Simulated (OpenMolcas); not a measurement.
# Single-point calculation, with input and output: CrH₈Cl₂O₄ (part 1 of 2)

The run: single-point calculation of CrH₈Cl₂O₄ (trans-CrCl2(H2O)4), multiplicity 5, SMILES [OH2]->[Cr](<-[OH2])(<-[OH2])(<-[OH2])([Cl])[Cl]. Method and program: CASPT2/ANO-RCC-VDZ, DKH2 (OpenMolcas 26.06).

The geometry is that of the parent species in another charge or spin state. The geometry comes from this level: GFN2-xTB.

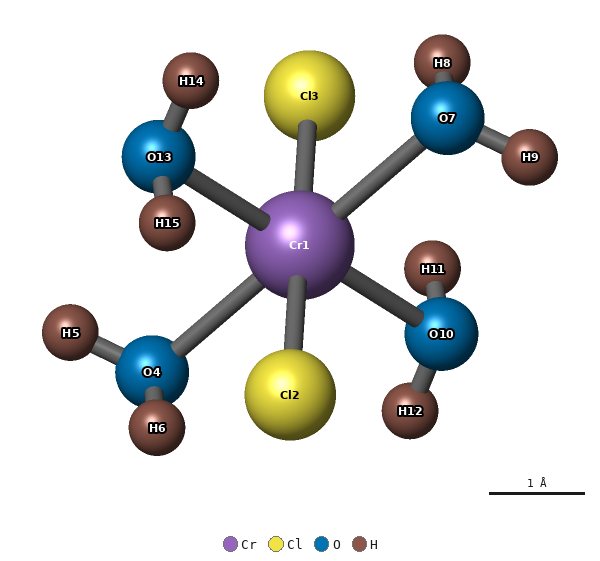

The structure (ball-and-stick view, seen at a tilt; atoms are numbered from 1 in the order of the input). Sticks mark near contacts. Bond lengths as drawn: Cl–Cr 2.33 Å, Cr–O 2.22 Å and H–O 0.96 to 0.98 Å.

## Input
```
&gateway
coord
15
angstrom
Cr      -0.000460      -0.001090      -0.001230
Cl       0.393230      -0.545010       2.226440
Cl      -0.390970       0.545890      -2.227770
O        2.220010       0.027040       0.023100
H        2.582150      -0.723270      -0.462940
H        2.248320      -0.211740       0.969060
O       -2.220700      -0.027160      -0.028430
H       -2.244210       0.206330      -0.975810
H       -2.584420       0.726390       0.450950
O       -0.029210       2.213760       0.127990
H       -0.123900       2.320260      -0.837220
H        0.836770       2.567380       0.360830
O        0.025800      -2.215870      -0.123920
H       -0.845030      -2.566590      -0.341470
H        0.132600      -2.316300       0.840430
basis=ANO-RCC-VDZ
group=NoSym
ricd
&seward
&rasscf
fileorb=$CurrDir/step2.RasOrb
spin=5
nactel=4 0 0
inactive=47
ras2=5
orblisting=Nothing
&caspt2
ipea=0
imaginary=0.2
```

Run on 1 thread of AMD EPYC (Zen 3), 32 GiB of memory available, shared host.

Launched with:
```bash
export MOLCAS_MEM=1860
pymolcas step9.input > step9.log
```

## What the program printed
```
--- Start Module: gateway ---

                                              &GATEWAY

                       available to each process: 1.9 GB of memory, 1 thread

++    Symmetry information:
      ---------------------

                    Character Table for C1

                             E
                    a        1  x, y, xy, Rz, z, xz, Ry, yz, Rx, I
--

++    Basis set information:
      ----------------------

      Basis set label: CR.ANO-RCC...5S4P2D.

      Electronic valence basis set:
      ------------------
      Associated Effective Charge  24.000000 au
      Associated Actual Charge     24.000000 au
      Nuclear Model: Point charge

      Shell  nPrim  nBasis  Cartesian Spherical Contaminant
         s      21       5        X
         p      15       4        X
         d      10       2                 X

      Basis set label: CL.ANO-RCC...4S3P.

      Electronic valence basis set:
      ------------------
      Associated Effective Charge  17.000000 au
      Associated Actual Charge     17.000000 au
      Nuclear Model: Point charge

      Shell  nPrim  nBasis  Cartesian Spherical Contaminant
         s      17       4        X
         p      12       3        X

      Basis set label: O.ANO-RCC...3S2P.

      Electronic valence basis set:
      ------------------
      Associated Effective Charge   8.000000 au
      Associated Actual Charge      8.000000 au
      Nuclear Model: Point charge

      Shell  nPrim  nBasis  Cartesian Spherical Contaminant
         s      14       3        X
         p       9       2        X

      Basis set label: H.ANO-RCC...2S.

      Electronic valence basis set:
      ------------------
      Associated Effective Charge   1.000000 au
      Associated Actual Charge      1.000000 au
      Nuclear Model: Point charge

      Shell  nPrim  nBasis  Cartesian Spherical Contaminant
         s       8       2        X

      Basis set label: O.ANO-RCC...3S2P.

      Electronic valence basis set:
      ------------------
      Associated Effective Charge   8.000000 au
      Associated Actual Charge      8.000000 au
      Nuclear Model: Point charge

      Shell  nPrim  nBasis  Cartesian Spherical Contaminant
         s      14       3        X
         p       9       2        X

      Basis set label: H.ANO-RCC...2S.

      Electronic valence basis set:
      ------------------
      Associated Effective Charge   1.000000 au
      Associated Actual Charge      1.000000 au
      Nuclear Model: Point charge

      Shell  nPrim  nBasis  Cartesian Spherical Contaminant
         s       8       2        X

      Basis set label: O.ANO-RCC...3S2P.

      Electronic valence basis set:
      ------------------
      Associated Effective Charge   8.000000 au
      Associated Actual Charge      8.000000 au
      Nuclear Model: Point charge

      Shell  nPrim  nBasis  Cartesian Spherical Contaminant
         s      14       3        X
         p       9       2        X

      Basis set label: H.ANO-RCC...2S.

      Electronic valence basis set:
      ------------------
      Associated Effective Charge   1.000000 au
      Associated Actual Charge      1.000000 au
      Nuclear Model: Point charge

      Shell  nPrim  nBasis  Cartesian Spherical Contaminant
         s       8       2        X

      Basis set label: O.ANO-RCC...3S2P.

      Electronic valence basis set:
      ------------------
      Associated Effective Charge   8.000000 au
      Associated Actual Charge      8.000000 au
      Nuclear Model: Point charge

      Shell  nPrim  nBasis  Cartesian Spherical Contaminant
         s      14       3        X
         p       9       2        X

      Basis set label: H.ANO-RCC...2S.

      Electronic valence basis set:
      ------------------
      Associated Effective Charge   1.000000 au
      Associated Actual Charge      1.000000 au
      Nuclear Model: Point charge

      Shell  nPrim  nBasis  Cartesian Spherical Contaminant
         s       8       2        X
--

++    Molecular structure info:
      -------------------------

                    ************************************************
                    **** Cartesian Coordinates / bohr, angstrom ****
                    ************************************************

     Center  Label                x              y              z                     x              y              z
        1      CR1             -0.000869      -0.002060      -0.002324             -0.000460      -0.001090      -0.001230
        2      CL2              0.743097      -1.029920       4.207362              0.393230      -0.545010       2.226440
        3      CL3             -0.738826       1.031583      -4.209875             -0.390970       0.545890      -2.227770
        4      O4               4.195211       0.051098       0.043653              2.220010       0.027040       0.023100
        5      H5               4.879556      -1.366782      -0.874830              2.582150      -0.723270      -0.462940
        6      H6               4.248709      -0.400131       1.831258              2.248320      -0.211740       0.969060
        7      O7              -4.196515      -0.051325      -0.053725             -2.220700      -0.027160      -0.028430
        8      H8              -4.240942       0.389907      -1.844014             -2.244210       0.206330      -0.975810
        9      H9              -4.883846       1.372678       0.852172             -2.584420       0.726390       0.450950
       10      O10             -0.055199       4.183400       0.241866             -0.029210       2.213760       0.127990
       11      H11             -0.234137       4.384656      -1.582117             -0.123900       2.320260      -0.837220
       12      H12              1.581266       4.851645       0.681870              0.836770       2.567380       0.360830
       13      O13              0.048755      -4.187387      -0.234175              0.025800      -2.215870      -0.123920
       14      H14             -1.596875      -4.850152      -0.645285             -0.845030      -2.566590      -0.341470
       15      H15              0.250578      -4.377173       1.588183              0.132600      -2.316300       0.840430

                    ***************************************
                    *    InterNuclear Distances / bohr    *
                    ***************************************

               1 CR1           2 CL2           3 CL3           4 O4            5 H5            6 H6
    1 CR1      0.000000
    2 CL2      4.396753        0.000000
    3 CL3      4.395052        8.791801        0.000000
    4 O4       4.196669        5.515629        6.587759        0.000000
    5 H5       5.142206        6.561436        6.959950        1.822724        0.000000
    6 H6       4.645363        4.281567        7.963705        1.844452        2.941988        0.000000
    7 O7       4.196250        6.596535        5.513790        8.392916        9.207590        8.660060
    8 H8       4.639362        7.967164        4.274794        8.651402        9.338564        9.284717
    9 H9       5.144272        6.977984        6.551477        9.210296       10.286457        9.354412
   10 O10      4.192929        6.598571        5.497208        5.931373        7.510216        6.485256
   11 H11      4.668344        7.986906        4.289863        6.406401        7.728464        7.391970
   12 H12      5.150701        6.908287        6.626075        5.503206        7.209082        6.001458
   13 O13      4.192038        5.493538        6.607884        5.935912        5.630532        6.020709
   14 H14      5.144379        6.604379        6.930899        7.618737        7.357358        7.752858
   15 H15      4.662033        4.278642        7.990684        6.128237        6.046183        5.644555

               7 O7            8 H8            9 H9           10 O10          11 H11          12 H12
    7 O7       0.000000
    8 H8       1.844395        0.000000
    9 H9       1.822322        2.940847        0.000000
   10 O10      5.930495        6.021788        5.620362        0.000000
   11 H11      6.141201        5.664018        6.051245        1.843756        0.000000
   12 H12      7.613341        7.757919        7.343697        1.821585        2.939286        0.000000
   13 O13      5.929746        6.476474        7.511660        8.384957        8.681987        9.213677
   14 H14      5.489700        5.990514        7.195149        9.207001        9.381705       10.294989
   15 H15      6.417589        7.394510        7.743694        8.671186        9.330347        9.368202

              13 O13          14 H14          15 H15
   13 O13      0.000000
   14 H14      1.821090        0.000000
   15 H15      1.843295        2.936864        0.000000

                    *******************************************
                    *    InterNuclear Distances / angstrom    *
                    *******************************************

               1 CR1           2 CL2           3 CL3           4 O4            5 H5            6 H6
    1 CR1      0.000000
    2 CL2      2.326662        0.000000
    3 CL3      2.325761        4.652421        0.000000
    4 O4       2.220781        2.918745        3.486092        0.000000
    5 H5       2.721138        3.472162        3.683047        0.964544        0.000000
    6 H6       2.458220        2.265708        4.214211        0.976042        1.556833        0.000000
    7 O7       2.220560        3.490736        2.917772        4.441340        4.872447        4.582706
    8 H8       2.455044        4.216042        2.262124        4.578125        4.941755        4.913260
    9 H9       2.722231        3.692590        3.466893        4.873879        5.443359        4.950142
   10 O10      2.218803        3.491813        2.908997        3.138748        3.974235        3.431850
   11 H11      2.470381        4.226489        2.270098        3.390121        4.089727        3.911662
   12 H12      2.725634        3.655708        3.506368        2.912171        3.814882        3.175835
   13 O13      2.218331        2.907055        3.496741        3.141149        2.979549        3.186022
   14 H14      2.722288        3.494887        3.667674        4.031662        3.893346        4.102636
   15 H15      2.467042        2.264160        4.228488        3.242923        3.199502        2.986970

               7 O7            8 H8            9 H9           10 O10          11 H11          12 H12
    7 O7       0.000000
    8 H8       0.976012        0.000000
    9 H9       0.964331        1.556229        0.000000
   10 O10      3.138283        3.186593        2.974167        0.000000
   11 H11      3.249783        2.997269        3.202181        0.975674        0.000000
   12 H12      4.028807        4.105314        3.886117        0.963941        1.555403        0.000000
   13 O13      3.137887        3.427202        3.974999        4.437128        4.594310        4.875668
   14 H14      2.905024        3.170044        3.807509        4.872135        4.964585        5.447873
   15 H15      3.396042        3.913006        4.097787        4.588594        4.937407        4.957439

              13 O13          14 H14          15 H15
   13 O13      0.000000
   14 H14      0.963679        0.000000
   15 H15      0.975430        1.554121        0.000000

                    **************************************
                    *    Valence Bond Angles / degree    *
                    **************************************
                          Atom centers                 Phi
                      5 H5       4 O4       6 H6       106.69
                      4 O4       5 H5       6 H6        36.91
                      4 O4       6 H6       5 H5        36.40
                      8 H8       7 O7       9 H9       106.65
                      7 O7       8 H8       9 H9        36.42
                      7 O7       9 H9       8 H8        36.93
                     11 H11     10 O10     12 H12      106.62
                     10 O10     11 H11     12 H12       36.43
                     10 O10     12 H12     11 H11       36.95
                     14 H14     13 O13     15 H15      106.54
                     13 O13     14 H14     15 H15       36.99
                     13 O13     15 H15     14 H14       36.47
--

            Nuclear Potential Energy            791.94797589 au

--- Stop Module: gateway /rc=_RC_ALL_IS_WELL_ ---
--- Module gateway spent 2 seconds ---

--- Start Module: seward ---

                                              &SEWARD

                       available to each process: 1.9 GB of memory, 1 thread

               SEWARD will generate:
                  Multipole Moment integrals up to order  2
                  Kinetic Energy integrals
                  Nuclear Attraction integrals (point charge)
                  One-Electron Hamiltonian integrals
                  Velocity integrals
                  Relativistic Douglas-Kroll-Hess integrals:
                    - Parametrization         : EXP
                    - DKH order of Hamiltonian: 2
                    - DKH order of Properties : 0
                         - multipole moment operators
                         - electric potential operators
                         - contact operators
                  Orbital angular momentum around ( -0.0001  -0.0006  -0.0012 )
                  Velocity quadrupole around ( -0.0001  -0.0006  -0.0012 )
                  Atomic mean-field integrals
                  RI decomposed two-electron repulsion integrals stored Cholesky style
                   - acCD auxiliary basis
                   - CD Threshold:   1.00E-04

                   Integrals are discarded if absolute value <: 1.00E-14
                   Integral cutoff threshold is set to       <: 1.00E-16

            Nuclear Potential Energy            791.94797589 au

      Basis set specifications :
      Symmetry species         a
      Basis functions          105

--- Stop Module: seward /rc=_RC_ALL_IS_WELL_ ---
--- Module seward spent 3 seconds ---

--- Start Module: rasscf ---

                                              &RASSCF

                       available to each process: 1.9 GB of memory, 1 thread

      Header of the ONEINT file:
      --------------------------

      OrdInt status: non-squared

      Cartesian coordinates in angstrom:
      -----------------------------------------------------
      No.  Label        X            Y            Z
      -----------------------------------------------------
       1   CR1       -0.00046000  -0.00109000  -0.00123000
       2   CL2        0.39323000  -0.54501000   2.22644000
       3   CL3       -0.39097000   0.54589000  -2.22777000
       4   O4         2.22001000   0.02704000   0.02310000
       5   H5         2.58215000  -0.72327000  -0.46294000
       6   H6         2.24832000  -0.21174000   0.96906000
       7   O7        -2.22070000  -0.02716000  -0.02843000
       8   H8        -2.24421000   0.20633000  -0.97581000
       9   H9        -2.58442000   0.72639000   0.45095000
      10   O10       -0.02921000   2.21376000   0.12799000
      11   H11       -0.12390000   2.32026000  -0.83722000
      12   H12        0.83677000   2.56738000   0.36083000
      13   O13        0.02580000  -2.21587000  -0.12392000
      14   H14       -0.84503000  -2.56659000  -0.34147000
      15   H15        0.13260000  -2.31630000   0.84043000
      -----------------------------------------------------
      Nuclear repulsion energy =  791.94797589

++    Wave function specifications:
      -----------------------------

      Number of closed shell electrons          94
      Number of electrons in active shells       4
      Max number of holes in RAS1 space          0
      Max nr of electrons in RAS3 space          0
      Number of inactive orbitals               47
      Number of active orbitals                  5
      Number of secondary orbitals              53
      Spin quantum number                      2.0
      State symmetry                             1
--

++    Orbital specifications:
      -----------------------

      Symmetry species                           1
                                                 a
      Frozen orbitals                            0
      Inactive orbitals                         47
      Active orbitals                            5
      RAS1 orbitals                              0
      RAS2 orbitals                              5
      RAS3 orbitals                              0
      Secondary orbitals                        53
      Deleted orbitals                           0
      Number of basis functions                105
--

++    CI expansion specifications:
      ----------------------------

      Number of CSFs                             5
      Number of determinants                     5
      Number of root(s) required                 1
      Root chosen for geometry opt.              1
      CI root used                               1

      highest root included in the CI            1
      max. size of the explicit Hamiltonian      5
--

++    Optimization specifications:
      ----------------------------

      RASSCF algorithm: LK RI/DF
      Maximum number of macro iterations       200
      Maximum number of SX iterations          100
      Threshold for RASSCF energy            1.000E-08
      Threshold for max MO rotation          1.000E-01
      Threshold for max BLB element          1.000E-04
      Level shift parameter                  5.000E-01
      Make Quasi-Newton update
--

      The MO-coefficients are taken from the file:
      step2.RasOrb
      Title: RASSCF average (pseudo-natural) orbitals

      Total molecular charge    0.00
```

The OpenMolcas run behind this (15 atoms in its input) took 18 s (wall time) on one thread of AMD EPYC 7R43 (Zen 3). The machine was shared with other jobs.
